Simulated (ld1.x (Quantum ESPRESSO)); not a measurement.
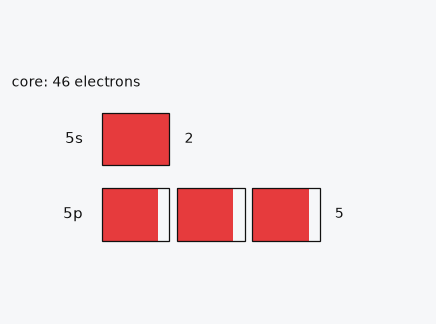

The valence shells of the reference configuration: a box for each of the 2l + 1 orbitals, shaded by the share of the shell that is filled, with the electron count at the right.

Pseudopotential generation for I (part 1 of 2)

System: iodine (I, Z = 53), core [Kr] 4d10, reference valence 5s2 5p5, valence charge 7.
Method: TM potential, PBEsol, scalar-relativistic, made with ld1.x (Quantum ESPRESSO) 7.5.

### Input
```
 &input
   title='I', zed=53., rel=1, dft='PBESOL', iswitch=3,
   config='[Kr] 4d10 5s2 5p5',
   nld=2, rlderiv=2.60, eminld=-3.0, emaxld=5.0, deld=0.02
 /
 &inputp
   pseudotype=2, tm=.true., lloc=-1, rcloc=1.88,
   nlcc=.true.,
   file_pseudopw='I.UPF', file_wfcaegen='ae.wfc', file_wfcncgen='nc.wfc', file_beta='beta', file_chi='chi'
 /
2
5S  1  0   2.00   0.00  1.76  1.76  0.0
5P  2  1   5.00   0.00  2.40  2.40  0.0
 &test
   configts(1)='5s2 5p5'
 /
```

### Input of the test run
```
 &input
   title='I', zed=53., rel=1, dft='PBESOL', iswitch=2,
   config='[Kr] 4d10 5s2 5p5'
 /
 &test
   file_pseudo='I.UPF', nconf=8,
   configts(1)='5s2 5p5',
   configts(2)='5s2 5p4',
   configts(3)='5s2 5p3',
   configts(4)='5s2 5p2',
   configts(5)='5s1 5p6',
   configts(6)='5s2 5p4.5',
   configts(7)='5s2 5p5.3',
   configts(8)='5s2 5p1'
 /
```

Hardware: 1 CPU thread, shared host.

Command:
```bash
ld1.x < I.in > I.out
```

### The program's output
```
     Program LD1 v.7.5
     --------------------------- All-electron run ----------------------------

     I
     scalar relativistic calculation

     atomic number is 53.00
     dft =PBESOL   lsd =0 sic =0 latt =0  beta=0.20 tr2=1.0E-14
     Exchange-correlation= PBESOL
                           (   1   4  10   8   0   0   0)
     mesh =1247 r(mesh) =  99.95380 a.u. xmin = -7.00 dx = 0.01250
     1 Ry =  13.60569312 eV, c = 137.03599908

     n l     nl                  e(Ry)          e(Ha)          e(eV)
     1 0     1S 1( 2.00)     -2423.1522     -1211.5761    -32968.6655
     2 0     2S 1( 2.00)      -374.4034      -187.2017     -5094.0174
     2 1     2P 1( 6.00)      -336.0910      -168.0455     -4572.7508
     3 0     3S 1( 2.00)       -75.5480       -37.7740     -1027.8832
     3 1     3P 1( 6.00)       -63.1349       -31.5674      -858.9936
     4 0     4S 1( 2.00)       -13.2540        -6.6270      -180.3301
     4 1     4P 1( 6.00)        -9.3621        -4.6811      -127.3785
     3 2     3D 1(10.00)       -44.5332       -22.2666      -605.9049
     4 2     4D 1(10.00)        -3.6904        -1.8452       -50.2098
     5 0     5S 1( 2.00)        -1.2824        -0.6412       -17.4481
     5 1     5P 1( 5.00)        -0.5217        -0.2608        -7.0974

     final scf error:  6.9E-15 reached in  24 iterations

     Etot =  -14226.855743 Ry,   -7113.427871 Ha, -193566.233338 eV

     Ekin =   14932.528507 Ry,    7466.264254 Ha,  203167.400422 eV
     Encl =  -34430.723132 Ry,  -17215.361566 Ha, -468453.852935 eV
     Eh   =    5627.370299 Ry,    2813.685150 Ha,   76564.273384 eV
     Exc  =    -356.031418 Ry,    -178.015709 Ha,   -4844.054210 eV

     normalization and overlap integrals

     s(1S/1S) =  1.000000  <r> =   0.0272  <r2> =    0.0010  r(max) =   0.0175
     s(2S/2S) =  1.000000  <r> =   0.1172  <r2> =    0.0162  r(max) =   0.0995
     s(2P/2P) =  1.000000  <r> =   0.1025  <r2> =    0.0128  r(max) =   0.0794
     s(3S/3S) =  1.000000  <r> =   0.3143  <r2> =    0.1129  r(max) =   0.2843
     s(3P/3P) =  1.000000  <r> =   0.3123  <r2> =    0.1131  r(max) =   0.2807
     s(4S/4S) =  1.000000  <r> =   0.7401  <r2> =    0.6189  r(max) =   0.6820
     s(4P/4P) =  1.000000  <r> =   0.7922  <r2> =    0.7153  r(max) =   0.7169
     s(3D/3D) =  1.000000  <r> =   0.2887  <r2> =    0.0986  r(max) =   0.2327
     s(4D/4D) =  1.000000  <r> =   0.9219  <r2> =    0.9959  r(max) =   0.7825
     s(5S/5S) =  1.000000  <r> =   1.9635  <r2> =    4.3733  r(max) =   1.6984
     s(5P/5P) =  1.000000  <r> =   2.4695  <r2> =    7.0537  r(max) =   2.0233

     ------------------------ End of All-electron run ------------------------

     --------------------- Generating NC pseudopotential ---------------------

      Generating local potential from pseudized AE potential:
      Matching radius rcloc =   1.8800

      Local pseudo, rcloc= 1.877 Estimated cut-off energy=     7.10 Ry

      Computing core charge for nlcc:

       r > 1.41 : true rho core
       r < 1.41 : rho core = a sin(br)/r    a=   7.56  b=   1.92

      Integrated core pseudo-charge :   7.07

      Wfc   5S  rcut= 1.741  Using Troullier-Martins method

      Wfc   5P  rcut= 2.410  Using Troullier-Martins method

     ------------------- End of pseudopotential generation -------------------

     --------------------------- All-electron run ----------------------------

     I
     scalar relativistic calculation

     atomic number is 53.00
     dft =PBESOL   lsd =0 sic =0 latt =0  beta=0.20 tr2=1.0E-14
     Exchange-correlation= PBESOL
                           (   1   4  10   8   0   0   0)
     mesh =1247 r(mesh) =  99.95380 a.u. xmin = -7.00 dx = 0.01250
     1 Ry =  13.60569312 eV, c = 137.03599908

     n l     nl                  e(Ry)          e(Ha)          e(eV)
     1 0     1S 1( 2.00)     -2423.1522     -1211.5761    -32968.6655
     2 0     2S 1( 2.00)      -374.4034      -187.2017     -5094.0174
     2 1     2P 1( 6.00)      -336.0910      -168.0455     -4572.7508
     3 0     3S 1( 2.00)       -75.5480       -37.7740     -1027.8832
     3 1     3P 1( 6.00)       -63.1349       -31.5674      -858.9936
     4 0     4S 1( 2.00)       -13.2540        -6.6270      -180.3301
     4 1     4P 1( 6.00)        -9.3621        -4.6811      -127.3785
     3 2     3D 1(10.00)       -44.5332       -22.2666      -605.9049
     4 2     4D 1(10.00)        -3.6904        -1.8452       -50.2098
     5 0     5S 1( 2.00)        -1.2824        -0.6412       -17.4481
     5 1     5P 1( 5.00)        -0.5217        -0.2608        -7.0974

     final scf error:  6.9E-15 reached in  24 iterations

     Etot =  -14226.855743 Ry,   -7113.427871 Ha, -193566.233338 eV

     Ekin =   14932.528507 Ry,    7466.264254 Ha,  203167.400422 eV
     Encl =  -34430.723132 Ry,  -17215.361566 Ha, -468453.852935 eV
     Eh   =    5627.370299 Ry,    2813.685150 Ha,   76564.273384 eV
     Exc  =    -356.031418 Ry,    -178.015709 Ha,   -4844.054210 eV

     normalization and overlap integrals

     s(1S/1S) =  1.000000  <r> =   0.0272  <r2> =    0.0010  r(max) =   0.0175
     s(2S/2S) =  1.000000  <r> =   0.1172  <r2> =    0.0162  r(max) =   0.0995
     s(2P/2P) =  1.000000  <r> =   0.1025  <r2> =    0.0128  r(max) =   0.0794
     s(3S/3S) =  1.000000  <r> =   0.3143  <r2> =    0.1129  r(max) =   0.2843
     s(3P/3P) =  1.000000  <r> =   0.3123  <r2> =    0.1131  r(max) =   0.2807
     s(4S/4S) =  1.000000  <r> =   0.7401  <r2> =    0.6189  r(max) =   0.6820
     s(4P/4P) =  1.000000  <r> =   0.7922  <r2> =    0.7153  r(max) =   0.7169
     s(3D/3D) =  1.000000  <r> =   0.2887  <r2> =    0.0986  r(max) =   0.2327
     s(4D/4D) =  1.000000  <r> =   0.9219  <r2> =    0.9959  r(max) =   0.7825
     s(5S/5S) =  1.000000  <r> =   1.9635  <r2> =    4.3733  r(max) =   1.6984
     s(5P/5P) =  1.000000  <r> =   2.4695  <r2> =    7.0537  r(max) =   2.0233

     ------------------------ End of All-electron run ------------------------

     Computing logarithmic derivative in   2.61425
     Computing logarithmic derivative in   2.61425
     Computing the partial wave expansion
     R is outside the sphere for l=    0 j= 0.00
     R is outside the sphere for l=    1 j= 0.00

     ---------------------- Testing the pseudopotential ----------------------

     I
     scalar relativistic calculation

     atomic number is 53.00   valence charge is  7.00
     dft =PBESOL   lsd =0 sic =0 latt =0  beta=0.20 tr2=1.0E-14
     mesh =1247 r(mesh) =  99.95380 xmin = -7.00 dx = 0.01250

     n l     nl             e AE (Ry)        e PS (Ry)    De AE-PS (Ry)
     1 0     5S   1( 2.00)       -1.28241       -1.28242        0.00001
     2 1     5P   1( 5.00)       -0.52165       -0.52165        0.00000

     eps = 1.0E-15  iter =  4

     Etot =  -14226.855743 Ry,   -7113.427871 Ha, -193566.233338 eV
     Etotps =   -32.135713 Ry,     -16.067857 Ha,    -437.228650 eV

     Ekin =       6.256227 Ry,       3.128113 Ha,      85.120301 eV
     Encl =     -47.644775 Ry,     -23.822387 Ha,    -648.240184 eV
     Ehrt =      19.012602 Ry,       9.506301 Ha,     258.679628 eV
     Ecxc =     -14.372479 Ry,      -7.186239 Ha,    -195.547535 eV
     (Ecc =      -8.964755 Ry,      -4.482378 Ha,    -121.971712 eV)
     Epseu=       4.612712 Ry,       2.306356 Ha,      62.759140 eV

     ---------------------- End of pseudopotential test ----------------------
```

### Output of the test run (extracts)
```
     ---------------------- Testing the pseudopotential ----------------------

     I
     scalar relativistic calculation

     atomic number is 53.00   valence charge is  7.00
     dft =PBESOL   lsd =0 sic =0 latt =0  beta=0.20 tr2=1.0E-14
     mesh =1247 r(mesh) =  99.95380 xmin = -7.00 dx = 0.01250

     n l     nl             e AE (Ry)        e PS (Ry)    De AE-PS (Ry)
     1 0     5S   1( 2.00)       -1.28241       -1.28242        0.00001
     2 1     5P   1( 5.00)       -0.52165       -0.52165        0.00000

     eps = 1.8E-15  iter =  4

     Etot =  -14226.855743 Ry,   -7113.427871 Ha, -193566.233339 eV
     Etotps =   -32.135713 Ry,     -16.067856 Ha,    -437.228646 eV

     Ekin =       6.256227 Ry,       3.128113 Ha,      85.120300 eV
     Encl =     -47.644774 Ry,     -23.822387 Ha,    -648.240175 eV
     Ehrt =      19.012602 Ry,       9.506301 Ha,     258.679624 eV
     Ecxc =     -14.372479 Ry,      -7.186239 Ha,    -195.547534 eV
     (Ecc =      -8.964755 Ry,      -4.482378 Ha,    -121.971712 eV)
     Epseu=       4.612712 Ry,       2.306356 Ha,      62.759138 eV

     ---------------------- End of pseudopotential test ----------------------

     ---------------------- Testing the pseudopotential ----------------------

     I
     scalar relativistic calculation

     atomic number is 53.00   valence charge is  7.00
     dft =PBESOL   lsd =0 sic =0 latt =0  beta=0.20 tr2=1.0E-14
     mesh =1247 r(mesh) =  99.95380 xmin = -7.00 dx = 0.01250

     n l     nl             e AE (Ry)        e PS (Ry)    De AE-PS (Ry)
     1 0     5S   1( 2.00)       -1.93353       -1.93262       -0.00091
     2 1     5P   1( 4.00)       -1.13018       -1.12965       -0.00053

     eps = 5.3E-15  iter =  7

     Etot =  -14226.036179 Ry,   -7113.018090 Ha, -193555.082609 eV
     Etotps =   -31.316185 Ry,     -15.658092 Ha,    -426.078397 eV
     dEtot_ae =       0.819563 Ry
     dEtot_ps =       0.819528 Ry,   Delta E=       0.000035 Ry

     Ekin =       5.837951 Ry,       2.918975 Ha,      79.429363 eV
     Encl =     -42.754433 Ry,     -21.377217 Ha,    -581.703697 eV
     Ehrt =      14.811536 Ry,       7.405768 Ha,     201.521216 eV
     Ecxc =     -13.796464 Ry,      -6.898232 Ha,    -187.710452 eV
     (Ecc =      -8.964755 Ry,      -4.482378 Ha,    -121.971712 eV)
     Epseu=       4.585226 Ry,       2.292613 Ha,      62.385172 eV

     ---------------------- End of pseudopotential test ----------------------

     ---------------------- Testing the pseudopotential ----------------------

     I
     scalar relativistic calculation

     atomic number is 53.00   valence charge is  7.00
     dft =PBESOL   lsd =0 sic =0 latt =0  beta=0.20 tr2=1.0E-14
     mesh =1247 r(mesh) =  99.95380 xmin = -7.00 dx = 0.01250

     n l     nl             e AE (Ry)        e PS (Ry)    De AE-PS (Ry)
     1 0     5S   1( 2.00)       -2.65186       -2.65037       -0.00149
     2 1     5P   1( 3.00)       -1.80279       -1.80205       -0.00075

     eps = 1.9E-15  iter =  7

     Etot =  -14224.574753 Ry,   -7112.287377 Ha, -193535.198896 eV
     Etotps =   -29.855056 Ry,     -14.927528 Ha,    -406.198732 eV
     dEtot_ae =       2.280989 Ry
     dEtot_ps =       2.280657 Ry,   Delta E=       0.000333 Ry

     Ekin =       5.184455 Ry,       2.592227 Ha,      70.538102 eV
     Encl =     -37.217480 Ry,     -18.608740 Ha,    -506.369618 eV
     Ehrt =      10.844012 Ry,       5.422006 Ha,     147.540305 eV
     Ecxc =     -13.142122 Ry,      -6.571061 Ha,    -178.807674 eV
     (Ecc =      -8.964755 Ry,      -4.482378 Ha,    -121.971712 eV)
     Epseu=       4.476079 Ry,       2.238039 Ha,      60.900153 eV

     ---------------------- End of pseudopotential test ----------------------

     ---------------------- Testing the pseudopotential ----------------------

     I
     scalar relativistic calculation

     atomic number is 53.00   valence charge is  7.00
     dft =PBESOL   lsd =0 sic =0 latt =0  beta=0.20 tr2=1.0E-14
     mesh =1247 r(mesh) =  99.95380 xmin = -7.00 dx = 0.01250

     n l     nl             e AE (Ry)        e PS (Ry)    De AE-PS (Ry)
     1 0     5S   1( 2.00)       -3.42221       -3.42168       -0.00053
     2 1     5P   1( 2.00)       -2.52540       -2.52588        0.00048

     eps = 7.5E-15  iter = 13

     Etot =  -14222.414945 Ry,   -7111.207473 Ha, -193505.813214 eV
     Etotps =   -27.694974 Ry,     -13.847487 Ha,    -376.809320 eV
     dEtot_ae =       4.440797 Ry
     dEtot_ps =       4.440739 Ry,   Delta E=       0.000059 Ry

     Ekin =       4.300048 Ry,       2.150024 Ha,      58.505129 eV
     Encl =     -31.136346 Ry,     -15.568173 Ha,    -423.631574 eV
     Ehrt =       7.310304 Ry,       3.655152 Ha,      99.461746 eV
     Ecxc =     -12.434126 Ry,      -6.217063 Ha,    -169.174902 eV
     (Ecc =      -8.964755 Ry,      -4.482378 Ha,    -121.971712 eV)
     Epseu=       4.265147 Ry,       2.132573 Ha,      58.030281 eV

     ---------------------- End of pseudopotential test ----------------------

     ---------------------- Testing the pseudopotential ----------------------

     I
     scalar relativistic calculation

     atomic number is 53.00   valence charge is  7.00
     dft =PBESOL   lsd =0 sic =0 latt =0  beta=0.20 tr2=1.0E-14
     mesh =1247 r(mesh) =  99.95380 xmin = -7.00 dx = 0.01250

     n l     nl             e AE (Ry)        e PS (Ry)    De AE-PS (Ry)
     1 0     5S   1( 1.00)       -1.33546       -1.33544       -0.00003
     2 1     5P   1( 6.00)       -0.56078       -0.56040       -0.00038

     eps = 1.6E-15  iter =  8

     Etot =  -14226.087998 Ry,   -7113.043999 Ha, -193555.787637 eV
     Etotps =   -31.367752 Ry,     -15.683876 Ha,    -426.780007 eV
     dEtot_ae =       0.767745 Ry
     dEtot_ps =       0.767961 Ry,   Delta E=      -0.000216 Ry

     Ekin =       6.620405 Ry,       3.310202 Ha,      90.075197 eV
     Encl =     -46.901504 Ry,     -23.450752 Ha,    -638.127469 eV
     Ehrt =      18.720166 Ry,       9.360083 Ha,     254.700834 eV
     Ecxc =     -14.255442 Ry,      -7.127721 Ha,    -193.955171 eV
     (Ecc =      -8.964755 Ry,      -4.482378 Ha,    -121.971712 eV)
     Epseu=       4.448623 Ry,       2.224312 Ha,      60.526602 eV

     ---------------------- End of pseudopotential test ----------------------
```

(Continued in part 2.) Outcome of the run: generated, with a ghost state.

The run behind this took 1.3 s of wall time on one thread (processor not recorded).
